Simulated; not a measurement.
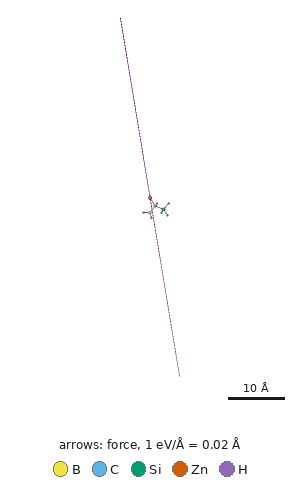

Starting geometry of CH7BSiZn (coarse preliminary run) with the computed forces as purple arrows. Style: ball-and-stick. Shown at a tilt.

The start comes from a force field.

Method: RKS PBE-D4/def2-SVP.

Input file:
```yaml
crystal:
  periodic: [false, false, false]
  atoms:
    - {symbol: B, position_ang: [-0.495200, 1.412000, -0.420600]}
    - {symbol: C, position_ang: [-0.599100, -0.080500, -0.036700]}
    - {symbol: Si, position_ang: [0.865700, -0.515500, 0.982100]}
    - {symbol: Zn, position_ang: [-0.479600, -1.263300, -1.780600]}
    - {symbol: H, position_ang: [-0.498700, 1.761300, -1.588200]}
    - {symbol: H, position_ang: [-0.567700, 2.306100, 0.404000]}
    - {symbol: H, position_ang: [-1.492700, -0.278500, 0.547200]}
    - {symbol: H, position_ang: [0.879300, -1.925000, 1.346100]}
    - {symbol: H, position_ang: [0.910100, 0.310600, 2.265200]}
    - {symbol: H, position_ang: [2.126100, -0.254900, 0.249200]}
    - {symbol: H, position_ang: [-0.582600, -1.529300, -1.947000]}
basis:
  gaussian: {orbitals: def2-SVP}
hamiltonian: {xc: pbe, dispersion: d4}
relax: {f_tol: 0.03, max_steps: 200}
```

Run as
```bash
dft run in.yaml --threads 4 --pin off --events-out ev --progress --plain --max-ram 10444MiB
```

### Is this structure relaxed? If not, where do the atoms go?

It isn't relaxed: the largest force vector, on H atoms, is 1671.87 eV/Å. The final displacements follow the starting forces only in part (cosine between the two patterns 0.34). Over 15 geometry steps the energy falls by 4908.3 kcal/mol. Largest force component: 1300 eV/Å at the start, 0.016 eV/Å at the end. The atom that moves furthest after the best rigid fit is H6 (1.41 Å). By element the largest moves are H 1.41 Å, Zn 0.52 Å, C 0.36 Å, Si 0.16 Å, B 0.10 Å. Among the contacts that change: Zn4–H11 0.330 → 1.542 Å, B1–Zn4 3.001 → 2.566 Å, C2–Zn4 2.111 → 1.994 Å, Si3–H8 1.456 → 1.510 Å. Bond angles that change, for instance: C2–Zn4–H11 148.2° → 175.1°, B1–C2–Zn4 109.4° → 92.8°, B1–C2–Si3 108.2° → 118.6°. Among other motions, torsion angles change about B1–C2 by about 80°. Cost: 21 s on 4 threads of Arm Neoverse V2 (shared host).
